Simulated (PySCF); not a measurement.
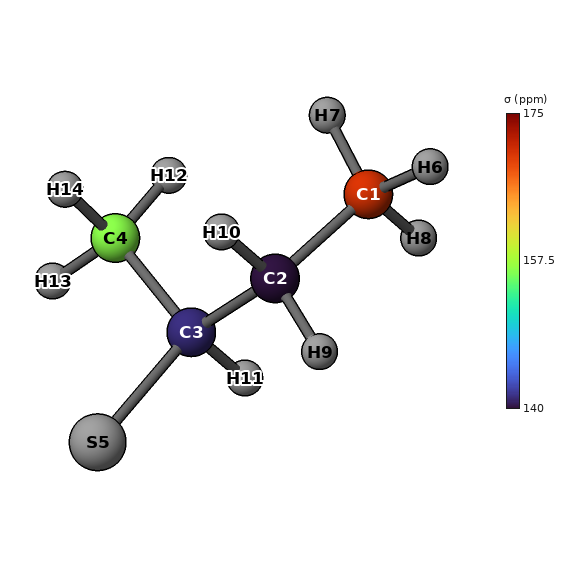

Atoms are coloured by their isotropic NMR shieldings (C only, the others grey). Charge −1, singlet. Geometry: an end point of a reaction path computed with GFN2-xTB. Level of theory: GIAO PBE0/pcSseg-1 NMR shielding, non-relativistic, gas phase (PySCF 2.14.0).

> Which C atom is the most shielded (lowest chemical shift)?

C1 (170.2 ppm).

> Which C atom is the least shielded (highest chemical shift)?

C2 (140.2 ppm).

> How wide is the range of C shifts?

30.0 ppm.

List the isotropic NMR shieldings of the C atoms.

```
atom  σ (ppm)
  C1    170.2
  C2    140.2
  C3    141.4
  C4    156.5
```

Cost: the PBE0/pcSseg-1 NMR shielding run behind this (14 atoms in its input) needed 21 s on one thread of Arm Neoverse N1, with a peak memory of 0.67 GiB. The host was shared with other jobs, which can slow a run.
